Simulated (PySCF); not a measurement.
**What a change does: NMR shielding calculation on C3H5**

System: C3H5, charge −1, SMILES C=C[CH2-].
Method of run A: GIAO PBE0/pcSseg-1 NMR shielding, non-relativistic, IEF-PCM chloroform (PySCF 2.14.0).

The geometry comes from this level: GFN2-xTB. Text and figures count atoms from 1; the logs count them from 0 in places.

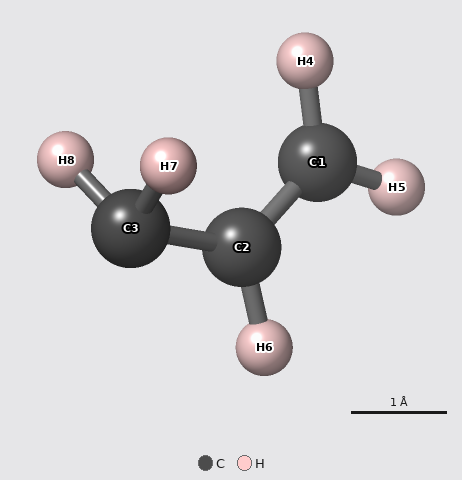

Figure 1. The structure (ball-and-stick view, seen at a tilt; atoms are numbered from 1 in the order of the input). Bond lengths as drawn: C–C 1.33 to 1.50 Å and C–H 1.09 to 1.14 Å.

## The input, run A
```
{"job": {"kind": "nmr", "xc": "PBE0", "basis": "pcSseg-1", "solvent": "chloroform", "pop": false}, "charge": -1, "multiplicity": 1}
C     -1.098113     0.021108     0.261492
C      0.052062     0.527853    -0.178045
C      1.404658    -0.111436    -0.308035
H     -1.175829    -1.006677     0.602333
H     -2.034329     0.585589     0.313305
H      0.001378     1.585842    -0.496983
H      1.624801    -0.544912     0.721158
H      1.225373    -1.057368    -0.915226
```

The first line tells a small driver script what to run in PySCF; the rest is the geometry in Å.

Command:
```bash
OMP_NUM_THREADS=1 python <driver script> task.json out
```

Hardware: 1 CPU thread, shared host.

## Output (run A)
```
coarse grid: 6360 points
cycle   1  E = -117.0208483509  dE =  6.256e-02  |g| = 5.502e-01  |ddm| = 2.377e+00
cycle   2  E = -116.9823405176  dE =  3.851e-02  |g| = 6.699e-01  |ddm| = 1.986e+00
cycle   3  E = -117.1147690558  dE = -1.324e-01  |g| = 7.797e-02  |ddm| = 1.195e+00
cycle   4  E = -117.1160725610  dE = -1.304e-03  |g| = 3.220e-02  |ddm| = 8.204e-02
cycle   5  E = -117.1163312027  dE = -2.586e-04  |g| = 4.390e-03  |ddm| = 3.115e-02
cycle   6  E = -117.1163354383  dE = -4.236e-06  |g| = 1.907e-03  |ddm| = 6.908e-03
final grid: 60488 points
cycle   7  E = -117.1350838756  dE = -1.167e-05  |g| = 4.541e-03  |ddm| = 2.129e-02
cycle   8  E = -117.1350822398  dE =  1.636e-06  |g| = 5.287e-03  |ddm| = 1.221e-02
cycle   9  E = -117.1350896832  dE = -7.443e-06  |g| = 2.116e-04  |ddm| = 6.001e-03
cycle  10  E = -117.1350896925  dE = -9.304e-09  |g| = 1.277e-04  |ddm| = 3.879e-04
cycle  11  E = -117.1350896969  dE = -4.473e-09  |g| = 3.067e-05  |ddm| = 1.933e-04
cycle  12  E = -117.1350896972  dE = -2.260e-10  |g| = 1.466e-05  |ddm| = 5.571e-05
converged SCF energy = -117.1350896972

GIAO shielding tensors (ppm)
atom      isotropic    diamagn.    paramagn.     s11        s22        s33       span
  0 C       71.089     257.134    -186.045    -43.065    116.070    140.263    183.328
  1 C        7.694     252.612    -244.918   -120.521      9.582    134.020    254.541
  2 C      180.220     255.568     -75.348    149.981    166.804    223.875     73.895
  3 H       27.090      32.870      -5.780     24.188     27.269     29.814      5.626
  4 H       26.460      31.476      -5.016     23.489     25.449     30.441      6.952
  5 H       23.916      31.160      -7.244     21.137     22.706     27.905      6.768
  6 H       31.259      32.691      -1.432     28.037     30.034     35.706      7.669
  7 H       31.261      32.693      -1.432     28.039     30.036     35.707      7.668
```

For run B the input was changed thus:
```diff
-C     -1.098113     0.021108     0.261492
-C      0.052062     0.527853    -0.178045
-C      1.404658    -0.111436    -0.308035
-H     -1.175829    -1.006677     0.602333
-H     -2.034329     0.585589     0.313305
-H      0.001378     1.585842    -0.496983
-H      1.624801    -0.544912     0.721158
-H      1.225373    -1.057368    -0.915226
+C     -1.247950    -0.001819     0.113383
+C      0.055971     0.418626     0.009837
+C      1.207870    -0.317071    -0.130051
+H     -1.516593    -1.051737     0.099869
+H     -2.068011     0.699002     0.231475
+H      0.199374     1.508133     0.042895
+H      2.182093     0.154029    -0.212317
+H      1.196304    -1.399752    -0.179657
```

Predict how the results change.

With the same method and basis, run B lies 24.7 kcal/mol lower. The HOMO goes from −2.59 to −2.17 eV. The LUMO goes from 1.96 to 3.39 eV. Of all shieldings, the largest change is that of C1, by +76.5 ppm. The number of SCF iterations is the same.

## Output (run B)
```
coarse grid: 6360 points
cycle   1  E = -117.0555604320  dE =  1.538e-01  |g| = 5.713e-01  |ddm| = 2.449e+00
cycle   2  E = -117.0362391784  dE =  1.932e-02  |g| = 6.533e-01  |ddm| = 1.212e+00
cycle   3  E = -117.1555623967  dE = -1.193e-01  |g| = 2.278e-02  |ddm| = 6.282e-01
cycle   4  E = -117.1555908504  dE = -2.845e-05  |g| = 2.020e-02  |ddm| = 2.646e-02
cycle   5  E = -117.1556874837  dE = -9.663e-05  |g| = 1.603e-03  |ddm| = 1.449e-02
cycle   6  E = -117.1556881406  dE = -6.569e-07  |g| = 2.082e-04  |ddm| = 1.669e-03
final grid: 60488 points
cycle   7  E = -117.1744537263  dE = -1.159e-05  |g| = 5.582e-03  |ddm| = 1.548e-02
cycle   8  E = -117.1744516134  dE =  2.113e-06  |g| = 6.282e-03  |ddm| = 1.039e-02
cycle   9  E = -117.1744622883  dE = -1.067e-05  |g| = 2.504e-04  |ddm| = 5.426e-03
cycle  10  E = -117.1744623002  dE = -1.194e-08  |g| = 1.122e-04  |ddm| = 2.429e-04
cycle  11  E = -117.1744623033  dE = -3.087e-09  |g| = 1.375e-05  |ddm| = 1.025e-04
cycle  12  E = -117.1744623034  dE = -3.564e-11  |g| = 8.013e-06  |ddm| = 2.463e-05
converged SCF energy = -117.1744623034

GIAO shielding tensors (ppm)
atom      isotropic    diamagn.    paramagn.     s11        s22        s33       span
  0 C      147.592     253.903    -106.310     83.645    154.731    204.400    120.755
  1 C       42.694     252.254    -209.561    -86.407     54.030    160.459    246.866
  2 C      147.566     253.903    -106.336     83.598    154.703    204.397    120.799
  3 H       29.630      33.117      -3.488     26.932     28.683     33.275      6.342
  4 H       30.196      32.233      -2.037     27.350     27.706     35.532      8.182
  5 H       25.891      31.573      -5.682     24.723     25.028     27.922      3.200
  6 H       30.192      32.228      -2.036     27.346     27.704     35.526      8.180
  7 H       29.630      33.116      -3.487     26.931     28.682     33.276      6.344
```

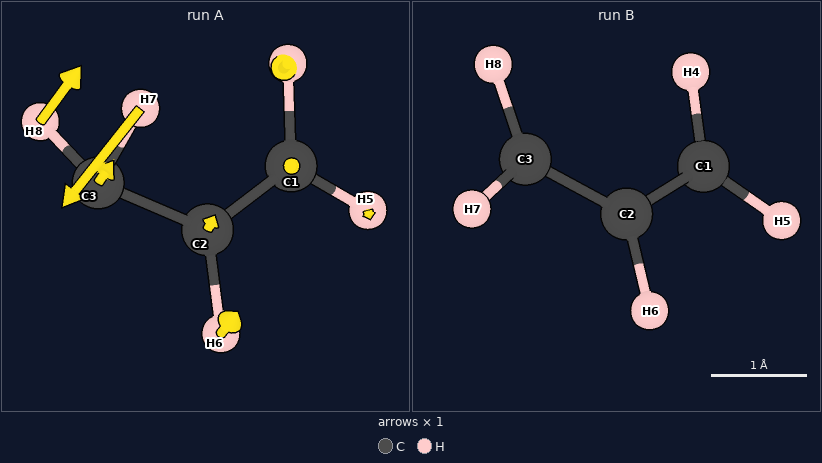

Figure 2. The two input geometries at one scale (ball-and-stick view, seen at a tilt). The yellow arrows on the first give the shifts of the atoms after the best rigid fit, at true length. H7 moves most after the best rigid fit: 1.36 Å. Largest moves by element: H 1.36 Å, C 0.32 Å. Among the contacts that change: C2–C3 1.502 → 1.374 Å, C3–H8 1.138 → 1.084 Å, C3–H7 1.138 → 1.085 Å, C1–C2 1.331 → 1.374 Å.

## The two runs side by side

```tsv
quantity	run A	run B
outcome	converged	converged
total energy (hartree)	−117.135090	−117.174462
HOMO (eV)	−2.59	−2.17
LUMO (eV)	1.96	3.39
shielding of C1 (ppm)	71.1	147.6
shielding of C2 (ppm)	7.7	42.7
shielding of C3 (ppm)	180.2	147.6
shielding of H4 (ppm)	27.1	29.6
shielding of H5 (ppm)	26.5	30.2
shielding of H6 (ppm)	23.9	25.9
shielding of H8 (ppm)	31.3	29.6
SCF iterations	12	12
basis functions	76	76
wall time (shared host)	2.2 s	2.3 s
```

Hardware for the timed runs behind this: one thread of Arm Neoverse V1. The machines were shared with other jobs.
